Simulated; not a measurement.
**Run report: GeCl$_{3}$F, molecular dynamics (part 1 of 5)**

- system: GeCl$_{3}$F
- method: RHF/def2-SVP

It belongs to a series of runs on one base structure; here: dynamics from the start. Figures and captions count atoms from 1; the log counts them from 0 in places.

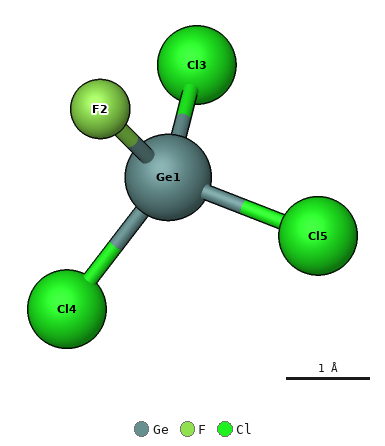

The structure as given in the input (ball-and-stick view, seen at a tilt; atoms are numbered from 1 in the order of the input). Sticks mark near contacts. Bond lengths as drawn: Cl–Ge 2.11 Å and F–Ge 1.70 Å.

## Input
```yaml
crystal:
  periodic: [false, false, false]
  atoms:
    - { symbol: Ge, position_ang: [0.000445, 0.0, -0.061562] }
    - { symbol: F, position_ang: [0.000127, 0.0, 1.636147] }
    - { symbol: Cl, position_ang: [2.013395, 0.0, -0.703994] }
    - { symbol: Cl, position_ang: [-1.005834, 1.743254, -0.704246] }
    - { symbol: Cl, position_ang: [-1.005834, -1.743254, -0.704246] }
basis:
  gaussian: { orbitals: def2-SVP }
hamiltonian:
  xc: hf
md:
  timestep: 2.0
  n_steps: 150
  ensemble: nvt_langevin
  temperature: 200.0
  initial_velocities: maxwell_boltzmann
  seed: 543784
  friction: 0.001
  temperature_schedule:
    - { n_steps: 37, end_temperature: 200.0 }
    - { n_steps: 113, end_temperature: 600.0 }
```

Command:
```bash
dft run input.yaml --threads 1 --pin off --max-ram 2048MiB --backend cpu --events-out ev --progress --plain --runs-dir out
```

## The program's output
```
Engine: dft, x86_64-unknown-linux-gnu
Functional definition: HF
  exchange = exact_x
  correlation = 0
976 factors; integrals over basis functions are off by at most 2.6e-4 eV
mean field evaluation 1: about -96671.3514 eV, gradient 3.3e1 eV
mean field evaluation 2: about -96671.3838 eV, gradient 3.3e1 eV
mean field evaluation 4: about -96673.7524 eV, gradient 2.0e0 eV
mean field evaluation 8: about -96673.7701 eV, gradient 1.2e-4 eV
mean field -96673.77007840 eV, -3552.6955225464 hartree, gradient 2.5e-5 eV, S^2 0.000000; 0 other end points of the search recorded, 0 dependent functions left out
the calculation of the forces begins
reference -96673.77007840 eV, -3552.6955225464 hartree; 46, 46 occupied and 54, 54 virtual orbitals, 976 factors
md step     0: t =     0.00 fs  T =   160.0 K (target 200.0 K)  F+E_penalty+E_count = -96673.77007840 eV  E_kin = 0.103408 eV  (35 SCF iters)
these checks for a lower state are left out or cut short: starts, cluster_reference, orbital_swaps, neighbouring_geometries, increment
976 factors; integrals over basis functions are off by at most 2.6e-4 eV
mean field evaluation 16: about -96673.7674 eV, gradient 2.2e-4 eV
mean field -96673.76736030 eV, -3552.6954226579 hartree, gradient 3.4e-5 eV, S^2 0.000000; 0 other end points of the search recorded, 0 dependent functions left out
the calculation of the forces begins
reference -96673.76736030 eV, -3552.6954226579 hartree; 46, 46 occupied and 54, 54 virtual orbitals, 976 factors
md step     1: t =     2.00 fs  T =   151.5 K (target 200.0 K)  F+E_penalty+E_count = -96673.76736030 eV  E_kin = 0.097922 eV  (35 SCF iters)
[... from here on the SCF iterations and repeated set-up lines of each step are left out, up to the last step ...]
md step     2: t =     4.00 fs  T =   135.5 K (target 200.0 K)  F+E_penalty+E_count = -96673.75985206 eV  E_kin = 0.087582 eV  (35 SCF iters)
md step     3: t =     6.00 fs  T =   113.3 K (target 200.0 K)  F+E_penalty+E_count = -96673.74955537 eV  E_kin = 0.073204 eV  (35 SCF iters)
md step     4: t =     8.00 fs  T =    99.9 K (target 200.0 K)  F+E_penalty+E_count = -96673.73833950 eV  E_kin = 0.064556 eV  (35 SCF iters)
md step     5: t =    10.00 fs  T =    87.1 K (target 200.0 K)  F+E_penalty+E_count = -96673.72783634 eV  E_kin = 0.056268 eV  (36 SCF iters)
md step     6: t =    12.00 fs  T =    81.5 K (target 200.0 K)  F+E_penalty+E_count = -96673.71910556 eV  E_kin = 0.052646 eV  (36 SCF iters)
md step     7: t =    14.00 fs  T =    71.5 K (target 200.0 K)  F+E_penalty+E_count = -96673.71248485 eV  E_kin = 0.046225 eV  (36 SCF iters)
md step     8: t =    16.00 fs  T =    66.5 K (target 200.0 K)  F+E_penalty+E_count = -96673.70888845 eV  E_kin = 0.042998 eV  (36 SCF iters)
md step     9: t =    18.00 fs  T =    69.3 K (target 200.0 K)  F+E_penalty+E_count = -96673.70799188 eV  E_kin = 0.044805 eV  (36 SCF iters)
md step    10: t =    20.00 fs  T =    74.6 K (target 200.0 K)  F+E_penalty+E_count = -96673.70929537 eV  E_kin = 0.048230 eV  (36 SCF iters)
md step    11: t =    22.00 fs  T =    73.1 K (target 200.0 K)  F+E_penalty+E_count = -96673.71187791 eV  E_kin = 0.047222 eV  (36 SCF iters)
md step    12: t =    24.00 fs  T =    86.4 K (target 200.0 K)  F+E_penalty+E_count = -96673.71446499 eV  E_kin = 0.055824 eV  (36 SCF iters)
md step    13: t =    26.00 fs  T =    93.9 K (target 200.0 K)  F+E_penalty+E_count = -96673.71635772 eV  E_kin = 0.060707 eV  (36 SCF iters)
md step    14: t =    28.00 fs  T =    91.0 K (target 200.0 K)  F+E_penalty+E_count = -96673.71735586 eV  E_kin = 0.058814 eV  (36 SCF iters)
md step    15: t =    30.00 fs  T =    96.8 K (target 200.0 K)  F+E_penalty+E_count = -96673.71841824 eV  E_kin = 0.062535 eV  (36 SCF iters)
md step    16: t =    32.00 fs  T =   101.5 K (target 200.0 K)  F+E_penalty+E_count = -96673.71979841 eV  E_kin = 0.065597 eV  (35 SCF iters)
md step    17: t =    34.00 fs  T =   109.3 K (target 200.0 K)  F+E_penalty+E_count = -96673.72100901 eV  E_kin = 0.070621 eV  (35 SCF iters)
md step    18: t =    36.00 fs  T =   108.6 K (target 200.0 K)  F+E_penalty+E_count = -96673.72080554 eV  E_kin = 0.070210 eV  (35 SCF iters)
md step    19: t =    38.00 fs  T =    98.4 K (target 200.0 K)  F+E_penalty+E_count = -96673.71749103 eV  E_kin = 0.063578 eV  (35 SCF iters)
md step    20: t =    40.00 fs  T =    94.9 K (target 200.0 K)  F+E_penalty+E_count = -96673.71070982 eV  E_kin = 0.061336 eV  (35 SCF iters)
md step    21: t =    42.00 fs  T =    76.7 K (target 200.0 K)  F+E_penalty+E_count = -96673.70140712 eV  E_kin = 0.049557 eV  (35 SCF iters)
md step    22: t =    44.00 fs  T =    65.7 K (target 200.0 K)  F+E_penalty+E_count = -96673.69130472 eV  E_kin = 0.042447 eV  (36 SCF iters)
md step    23: t =    46.00 fs  T =    52.3 K (target 200.0 K)  F+E_penalty+E_count = -96673.68236057 eV  E_kin = 0.033796 eV  (36 SCF iters)
md step    24: t =    48.00 fs  T =    46.2 K (target 200.0 K)  F+E_penalty+E_count = -96673.67630690 eV  E_kin = 0.029854 eV  (28 SCF iters)
md step    25: t =    50.00 fs  T =    40.4 K (target 200.0 K)  F+E_penalty+E_count = -96673.67442700 eV  E_kin = 0.026105 eV  (27 SCF iters)
md step    26: t =    52.00 fs  T =    42.3 K (target 200.0 K)  F+E_penalty+E_count = -96673.67781388 eV  E_kin = 0.027369 eV  (27 SCF iters)
md step    27: t =    54.00 fs  T =    65.0 K (target 200.0 K)  F+E_penalty+E_count = -96673.68670922 eV  E_kin = 0.042027 eV  (27 SCF iters)
md step    28: t =    56.00 fs  T =    88.0 K (target 200.0 K)  F+E_penalty+E_count = -96673.69961072 eV  E_kin = 0.056903 eV  (36 SCF iters)
md step    29: t =    58.00 fs  T =   121.9 K (target 200.0 K)  F+E_penalty+E_count = -96673.71448567 eV  E_kin = 0.078758 eV  (36 SCF iters)
md step    30: t =    60.00 fs  T =   146.4 K (target 200.0 K)  F+E_penalty+E_count = -96673.72858531 eV  E_kin = 0.094625 eV  (36 SCF iters)
md step    31: t =    62.00 fs  T =   154.3 K (target 200.0 K)  F+E_penalty+E_count = -96673.73918652 eV  E_kin = 0.099711 eV  (36 SCF iters)
md step    32: t =    64.00 fs  T =   166.5 K (target 200.0 K)  F+E_penalty+E_count = -96673.74569833 eV  E_kin = 0.107637 eV  (36 SCF iters)
md step    33: t =    66.00 fs  T =   160.9 K (target 200.0 K)  F+E_penalty+E_count = -96673.74832507 eV  E_kin = 0.103974 eV  (36 SCF iters)
md step    34: t =    68.00 fs  T =   165.4 K (target 200.0 K)  F+E_penalty+E_count = -96673.74778359 eV  E_kin = 0.106871 eV  (36 SCF iters)
md step    35: t =    70.00 fs  T =   157.7 K (target 200.0 K)  F+E_penalty+E_count = -96673.74510421 eV  E_kin = 0.101910 eV  (36 SCF iters)
md step    36: t =    72.00 fs  T =   146.7 K (target 200.0 K)  F+E_penalty+E_count = -96673.74185270 eV  E_kin = 0.094784 eV  (36 SCF iters)
md step    37: t =    74.00 fs  T =   144.7 K (target 200.0 K)  F+E_penalty+E_count = -96673.73831718 eV  E_kin = 0.093550 eV  (35 SCF iters)
md step    38: t =    76.00 fs  T =   131.0 K (target 201.8 K)  F+E_penalty+E_count = -96673.73332927 eV  E_kin = 0.084667 eV  (35 SCF iters)
md step    39: t =    78.00 fs  T =   114.2 K (target 205.3 K)  F+E_penalty+E_count = -96673.72668551 eV  E_kin = 0.073806 eV  (35 SCF iters)
md step    40: t =    80.00 fs  T =   109.1 K (target 208.8 K)  F+E_penalty+E_count = -96673.71854331 eV  E_kin = 0.070512 eV  (35 SCF iters)
md step    41: t =    82.00 fs  T =    97.7 K (target 212.4 K)  F+E_penalty+E_count = -96673.70982412 eV  E_kin = 0.063157 eV  (35 SCF iters)
md step    42: t =    84.00 fs  T =    87.9 K (target 215.9 K)  F+E_penalty+E_count = -96673.70178229 eV  E_kin = 0.056780 eV  (35 SCF iters)
md step    43: t =    86.00 fs  T =    79.8 K (target 219.5 K)  F+E_penalty+E_count = -96673.69608133 eV  E_kin = 0.051595 eV  (35 SCF iters)
md step    44: t =    88.00 fs  T =    78.0 K (target 223.0 K)  F+E_penalty+E_count = -96673.69427042 eV  E_kin = 0.050429 eV  (35 SCF iters)
md step    45: t =    90.00 fs  T =    88.9 K (target 226.5 K)  F+E_penalty+E_count = -96673.69697830 eV  E_kin = 0.057434 eV  (36 SCF iters)
md step    46: t =    92.00 fs  T =    98.9 K (target 230.1 K)  F+E_penalty+E_count = -96673.70323721 eV  E_kin = 0.063946 eV  (36 SCF iters)
md step    47: t =    94.00 fs  T =   111.0 K (target 233.6 K)  F+E_penalty+E_count = -96673.71101559 eV  E_kin = 0.071713 eV  (36 SCF iters)
md step    48: t =    96.00 fs  T =   118.4 K (target 237.2 K)  F+E_penalty+E_count = -96673.71821508 eV  E_kin = 0.076518 eV  (36 SCF iters)
md step    49: t =    98.00 fs  T =   131.1 K (target 240.7 K)  F+E_penalty+E_count = -96673.72340428 eV  E_kin = 0.084738 eV  (36 SCF iters)
md step    50: t =   100.00 fs  T =   134.7 K (target 244.2 K)  F+E_penalty+E_count = -96673.72492610 eV  E_kin = 0.087066 eV  (36 SCF iters)
md step    51: t =   102.00 fs  T =   132.5 K (target 247.8 K)  F+E_penalty+E_count = -96673.72181930 eV  E_kin = 0.085663 eV  (35 SCF iters)
md step    52: t =   104.00 fs  T =   115.2 K (target 251.3 K)  F+E_penalty+E_count = -96673.71446889 eV  E_kin = 0.074472 eV  (36 SCF iters)
md step    53: t =   106.00 fs  T =    96.6 K (target 254.9 K)  F+E_penalty+E_count = -96673.70449285 eV  E_kin = 0.062453 eV  (36 SCF iters)
md step    54: t =   108.00 fs  T =    77.5 K (target 258.4 K)  F+E_penalty+E_count = -96673.69367100 eV  E_kin = 0.050066 eV  (36 SCF iters)
md step    55: t =   110.00 fs  T =    63.4 K (target 261.9 K)  F+E_penalty+E_count = -96673.68398740 eV  E_kin = 0.040971 eV  (36 SCF iters)
md step    56: t =   112.00 fs  T =    54.9 K (target 265.5 K)  F+E_penalty+E_count = -96673.67651278 eV  E_kin = 0.035467 eV  (27 SCF iters)
md step    57: t =   114.00 fs  T =    50.3 K (target 269.0 K)  F+E_penalty+E_count = -96673.67167505 eV  E_kin = 0.032502 eV  (28 SCF iters)
md step    58: t =   116.00 fs  T =    50.7 K (target 272.6 K)  F+E_penalty+E_count = -96673.67122253 eV  E_kin = 0.032786 eV  (28 SCF iters)
md step    59: t =   118.00 fs  T =    58.9 K (target 276.1 K)  F+E_penalty+E_count = -96673.67505882 eV  E_kin = 0.038094 eV  (35 SCF iters)
md step    60: t =   120.00 fs  T =    69.4 K (target 279.6 K)  F+E_penalty+E_count = -96673.68132076 eV  E_kin = 0.044825 eV  (35 SCF iters)
md step    61: t =   122.00 fs  T =    73.4 K (target 283.2 K)  F+E_penalty+E_count = -96673.68895630 eV  E_kin = 0.047451 eV  (35 SCF iters)
md step    62: t =   124.00 fs  T =    90.0 K (target 286.7 K)  F+E_penalty+E_count = -96673.69780872 eV  E_kin = 0.058154 eV  (35 SCF iters)
md step    63: t =   126.00 fs  T =   109.0 K (target 290.3 K)  F+E_penalty+E_count = -96673.70735318 eV  E_kin = 0.070447 eV  (35 SCF iters)
md step    64: t =   128.00 fs  T =   131.5 K (target 293.8 K)  F+E_penalty+E_count = -96673.71717568 eV  E_kin = 0.085016 eV  (35 SCF iters)
md step    65: t =   130.00 fs  T =   149.2 K (target 297.3 K)  F+E_penalty+E_count = -96673.72619638 eV  E_kin = 0.096427 eV  (35 SCF iters)
md step    66: t =   132.00 fs  T =   162.8 K (target 300.9 K)  F+E_penalty+E_count = -96673.73317761 eV  E_kin = 0.105232 eV  (35 SCF iters)
md step    67: t =   134.00 fs  T =   164.1 K (target 304.4 K)  F+E_penalty+E_count = -96673.73791809 eV  E_kin = 0.106074 eV  (35 SCF iters)
md step    68: t =   136.00 fs  T =   170.7 K (target 308.0 K)  F+E_penalty+E_count = -96673.74032969 eV  E_kin = 0.110321 eV  (36 SCF iters)
md step    69: t =   138.00 fs  T =   170.3 K (target 311.5 K)  F+E_penalty+E_count = -96673.73982463 eV  E_kin = 0.110062 eV  (36 SCF iters)
md step    70: t =   140.00 fs  T =   171.0 K (target 315.0 K)  F+E_penalty+E_count = -96673.73577549 eV  E_kin = 0.110497 eV  (36 SCF iters)
md step    71: t =   142.00 fs  T =   159.1 K (target 318.6 K)  F+E_penalty+E_count = -96673.72835185 eV  E_kin = 0.102796 eV  (36 SCF iters)
md step    72: t =   144.00 fs  T =   152.5 K (target 322.1 K)  F+E_penalty+E_count = -96673.71835185 eV  E_kin = 0.098565 eV  (36 SCF iters)
md step    73: t =   146.00 fs  T =   130.6 K (target 325.7 K)  F+E_penalty+E_count = -96673.70755567 eV  E_kin = 0.084383 eV  (36 SCF iters)
md step    74: t =   148.00 fs  T =   113.9 K (target 329.2 K)  F+E_penalty+E_count = -96673.69762884 eV  E_kin = 0.073608 eV  (36 SCF iters)
md step    75: t =   150.00 fs  T =    95.5 K (target 332.7 K)  F+E_penalty+E_count = -96673.68965674 eV  E_kin = 0.061747 eV  (36 SCF iters)
md step    76: t =   152.00 fs  T =    88.5 K (target 336.3 K)  F+E_penalty+E_count = -96673.68544403 eV  E_kin = 0.057207 eV  (36 SCF iters)
md step    77: t =   154.00 fs  T =    92.8 K (target 339.8 K)  F+E_penalty+E_count = -96673.68509372 eV  E_kin = 0.059954 eV  (36 SCF iters)
md step    78: t =   156.00 fs  T =    94.7 K (target 343.4 K)  F+E_penalty+E_count = -96673.68805831 eV  E_kin = 0.061214 eV  (36 SCF iters)
md step    79: t =   158.00 fs  T =   104.2 K (target 346.9 K)  F+E_penalty+E_count = -96673.69300015 eV  E_kin = 0.067328 eV  (35 SCF iters)
md step    80: t =   160.00 fs  T =   104.8 K (target 350.4 K)  F+E_penalty+E_count = -96673.69873370 eV  E_kin = 0.067709 eV  (34 SCF iters)
md step    81: t =   162.00 fs  T =   108.7 K (target 354.0 K)  F+E_penalty+E_count = -96673.70495518 eV  E_kin = 0.070228 eV  (35 SCF iters)
md step    82: t =   164.00 fs  T =   127.3 K (target 357.5 K)  F+E_penalty+E_count = -96673.71037031 eV  E_kin = 0.082259 eV  (35 SCF iters)
md step    83: t =   166.00 fs  T =   127.9 K (target 361.1 K)  F+E_penalty+E_count = -96673.71361168 eV  E_kin = 0.082674 eV  (34 SCF iters)
md step    84: t =   168.00 fs  T =   119.9 K (target 364.6 K)  F+E_penalty+E_count = -96673.71406970 eV  E_kin = 0.077519 eV  (35 SCF iters)
md step    85: t =   170.00 fs  T =   127.5 K (target 368.1 K)  F+E_penalty+E_count = -96673.71135998 eV  E_kin = 0.082409 eV  (35 SCF iters)
md step    86: t =   172.00 fs  T =   126.2 K (target 371.7 K)  F+E_penalty+E_count = -96673.70647637 eV  E_kin = 0.081572 eV  (35 SCF iters)
md step    87: t =   174.00 fs  T =   111.8 K (target 375.2 K)  F+E_penalty+E_count = -96673.70124331 eV  E_kin = 0.072256 eV  (36 SCF iters)
md step    88: t =   176.00 fs  T =    98.1 K (target 378.8 K)  F+E_penalty+E_count = -96673.69540176 eV  E_kin = 0.063374 eV  (36 SCF iters)
md step    89: t =   178.00 fs  T =    86.1 K (target 382.3 K)  F+E_penalty+E_count = -96673.68894944 eV  E_kin = 0.055670 eV  (36 SCF iters)
md step    90: t =   180.00 fs  T =    72.0 K (target 385.8 K)  F+E_penalty+E_count = -96673.68224836 eV  E_kin = 0.046502 eV  (36 SCF iters)
md step    91: t =   182.00 fs  T =    67.4 K (target 389.4 K)  F+E_penalty+E_count = -96673.67583423 eV  E_kin = 0.043542 eV  (36 SCF iters)
md step    92: t =   184.00 fs  T =    62.3 K (target 392.9 K)  F+E_penalty+E_count = -96673.67073118 eV  E_kin = 0.040279 eV  (36 SCF iters)
md step    93: t =   186.00 fs  T =    55.4 K (target 396.5 K)  F+E_penalty+E_count = -96673.66774502 eV  E_kin = 0.035813 eV  (36 SCF iters)
md step    94: t =   188.00 fs  T =    57.2 K (target 400.0 K)  F+E_penalty+E_count = -96673.66717295 eV  E_kin = 0.036945 eV  (35 SCF iters)
md step    95: t =   190.00 fs  T =    64.9 K (target 403.5 K)  F+E_penalty+E_count = -96673.67025924 eV  E_kin = 0.041956 eV  (36 SCF iters)
md step    96: t =   192.00 fs  T =    71.0 K (target 407.1 K)  F+E_penalty+E_count = -96673.67722211 eV  E_kin = 0.045914 eV  (36 SCF iters)
md step    97: t =   194.00 fs  T =    85.0 K (target 410.6 K)  F+E_penalty+E_count = -96673.68833979 eV  E_kin = 0.054958 eV  (36 SCF iters)
md step    98: t =   196.00 fs  T =    94.3 K (target 414.2 K)  F+E_penalty+E_count = -96673.70285925 eV  E_kin = 0.060954 eV  (35 SCF iters)
md step    99: t =   198.00 fs  T =   111.9 K (target 417.7 K)  F+E_penalty+E_count = -96673.71810529 eV  E_kin = 0.072295 eV  (35 SCF iters)
md step   100: t =   200.00 fs  T =   144.5 K (target 421.2 K)  F+E_penalty+E_count = -96673.73236644 eV  E_kin = 0.093382 eV  (35 SCF iters)
md step   101: t =   202.00 fs  T =   158.5 K (target 424.8 K)  F+E_penalty+E_count = -96673.74306697 eV  E_kin = 0.102455 eV  (35 SCF iters)
md step   102: t =   204.00 fs  T =   170.6 K (target 428.3 K)  F+E_penalty+E_count = -96673.74782532 eV  E_kin = 0.110280 eV  (35 SCF iters)
md step   103: t =   206.00 fs  T =   174.8 K (target 431.9 K)  F+E_penalty+E_count = -96673.74624458 eV  E_kin = 0.112952 eV  (35 SCF iters)
md step   104: t =   208.00 fs  T =   158.2 K (target 435.4 K)  F+E_penalty+E_count = -96673.73915598 eV  E_kin = 0.102217 eV  (35 SCF iters)
md step   105: t =   210.00 fs  T =   144.6 K (target 438.9 K)  F+E_penalty+E_count = -96673.72880395 eV  E_kin = 0.093482 eV  (35 SCF iters)
md step   106: t =   212.00 fs  T =   123.8 K (target 442.5 K)  F+E_penalty+E_count = -96673.71821091 eV  E_kin = 0.079984 eV  (36 SCF iters)
md step   107: t =   214.00 fs  T =   108.7 K (target 446.0 K)  F+E_penalty+E_count = -96673.70904583 eV  E_kin = 0.070278 eV  (36 SCF iters)
md step   108: t =   216.00 fs  T =    93.0 K (target 449.6 K)  F+E_penalty+E_count = -96673.70214408 eV  E_kin = 0.060125 eV  (36 SCF iters)
md step   109: t =   218.00 fs  T =    88.2 K (target 453.1 K)  F+E_penalty+E_count = -96673.69863462 eV  E_kin = 0.056997 eV  (36 SCF iters)
md step   110: t =   220.00 fs  T =    82.4 K (target 456.6 K)  F+E_penalty+E_count = -96673.69763214 eV  E_kin = 0.053259 eV  (36 SCF iters)
md step   111: t =   222.00 fs  T =    85.9 K (target 460.2 K)  F+E_penalty+E_count = -96673.69794260 eV  E_kin = 0.055491 eV  (36 SCF iters)
md step   112: t =   224.00 fs  T =    83.7 K (target 463.7 K)  F+E_penalty+E_count = -96673.69913200 eV  E_kin = 0.054083 eV  (36 SCF iters)
```

The run behind this (5 atoms in its input) needed 4.1 min (wall time) on one thread of Intel Xeon 6975P-C (Granite Rapids), with a peak memory of 0.25 GiB. The host was shared, so the time is rough. The program was a development build.
